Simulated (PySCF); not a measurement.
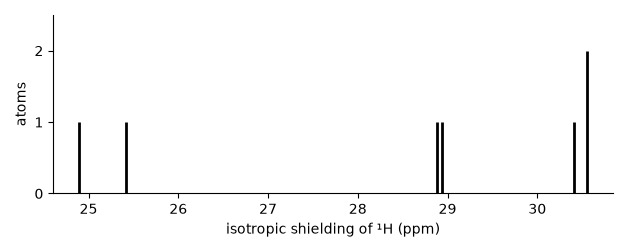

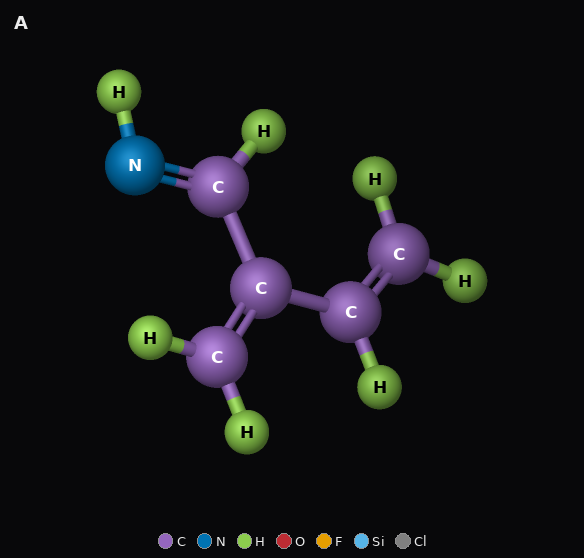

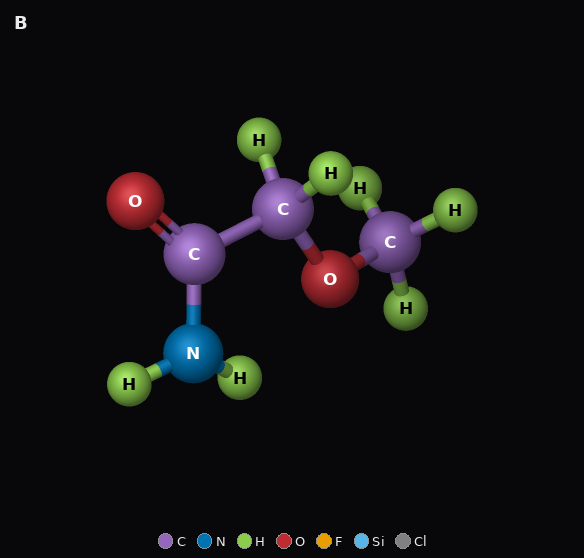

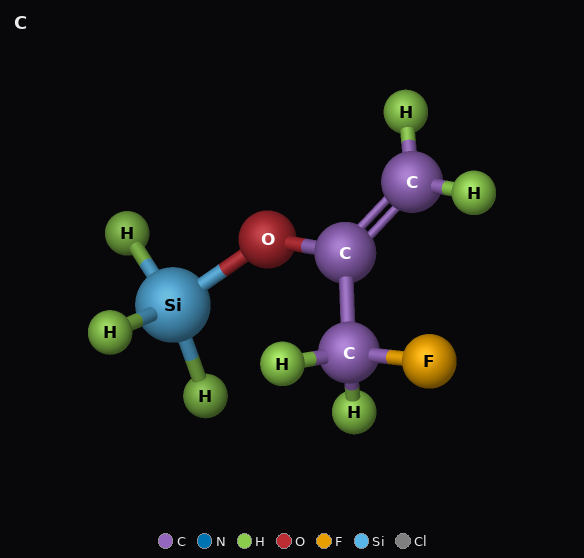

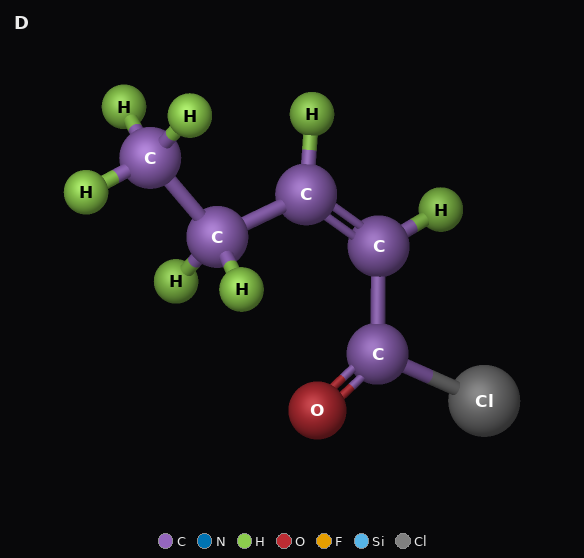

The sticks are computed shieldings of one of the molecules, for one fixed geometry (GFN2-xTB) with near-equal lines merged to their mean. Low shielding means a high chemical shift. Method: GIAO PBE0/pcSseg-1 NMR shielding, non-relativistic, gas phase (PySCF 2.14.0).

Question: Which molecule gives this pattern?

Answer: D, `CC/C=C\C(=O)Cl`. Its 7 H atoms give lines at 24.89, 25.42, 28.88, 28.94, 30.41, 30.55 (2 atoms) ppm.

The geometry is semi-empirical. Around Si such bond lengths and angles can be off by a tenth of an ångström or more and by several degrees, and values that hang on the shape move with them.

Time and hardware: 4 timed runs behind this (PBE0/pcSseg-1 NMR shielding; inputs of 13 to 14 atoms) took 12 to 58 s of wall time each, on one thread (processor not recorded).
